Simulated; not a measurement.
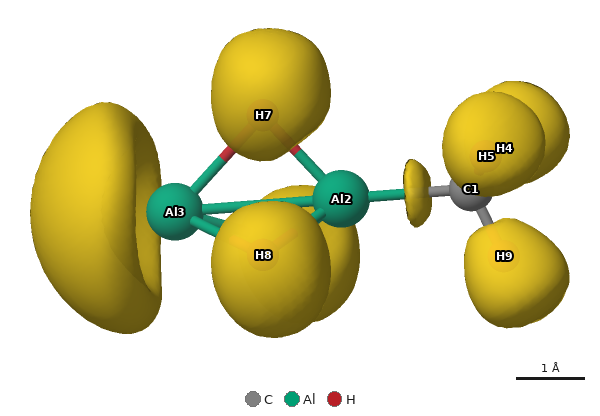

Figure 1: CH6Al2. Isosurface of the electron localisation function at 0.9 (yellow), seen at a tilt. Core shells and regions of very low density are left out.

Geometry: PBE-D3(BJ)/def2-SVP.

The calculation used isolated molecule in a Gaussian basis; Kohn-Sham density functional theory, functional PBE0.

The calculation's input:

```
crystal:
  periodic: [false, false, false]
  atoms:
    - {symbol: C, position_ang: [-0.477474, -1.351029, 0.299222]}
    - {symbol: Al, position_ang: [0.991873, -0.273827, -0.427787]}
    - {symbol: Al, position_ang: [2.869070, 1.102549, -1.356766]}
    - {symbol: H, position_ang: [-0.415225, -1.414280, 1.405274]}
    - {symbol: H, position_ang: [-1.461479, -0.909708, 0.038073]}
    - {symbol: H, position_ang: [2.672171, -0.529851, -0.287296]}
    - {symbol: H, position_ang: [1.364637, 1.362722, -0.125416]}
    - {symbol: H, position_ang: [1.333907, 0.101698, -2.055875]}
    - {symbol: H, position_ang: [-0.450127, -2.384726, -0.103207]}
basis:
  gaussian:
    orbitals: def2-TZVPD
hamiltonian:
  xc: pbe0
output:
  forces: true
  orbitals: {seedname: orbitals}
```

Command:

```sh
dft run input.yaml --threads 1 --pin off --max-ram 2610MiB --events-out events.jsonl --progress --plain --runs-dir runs
```

### What do the ELF domains correspond to?

The ELF exceeds this value in one region between bonded Al–C atoms (shared pairs), six regions around hydrogen nuclei and one lobe on Al, pointing away from the bonds (lone pairs).

Values along some short contacts:
Al3···H8 (1.96 Å): the ELF climbs to about 1 towards the hydrogen. C–Al (1.96 Å): the ELF peaks at about 0.95 between the atoms, as expected for a shared but strongly polarised pair.

Run time: the run behind this (9 atoms in its input) took 7.5 s of wall time on one thread of AMD EPYC (Zen 3). The host was shared, and the program was a development build.
